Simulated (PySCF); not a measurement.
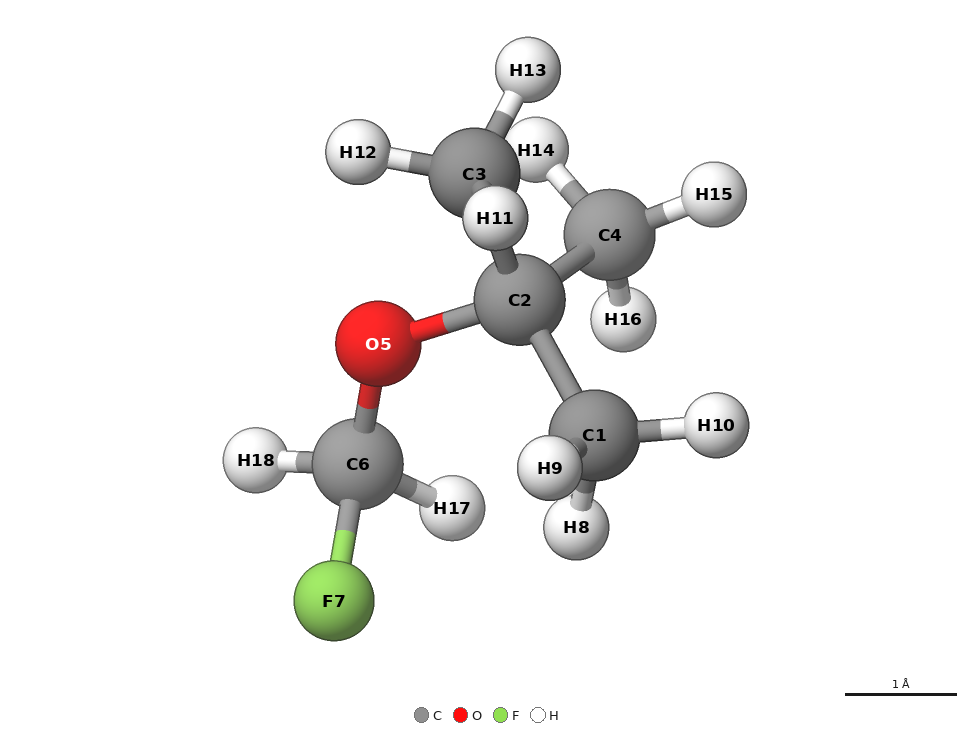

Geometry: a frame of a GFN2-xTB molecular-dynamics simulation, not a minimum.

Give the bond lengths. Leave out bonds to hydrogen.

| bond | length (Å) | order |
| --- | --- | --- |
| C1–C2 | 1.528 | single |
| C2–C3 | 1.562 | single |
| C2–C4 | 1.531 | single |
| C2–O5 | 1.455 | single |
| O5–C6 | 1.324 | single |
| C6–F7 | 1.387 | single |

Timing: the PBE0/pcSseg-1 NMR shielding run behind this (18 atoms in its input) took 62 s (wall time) on one thread (processor not recorded).
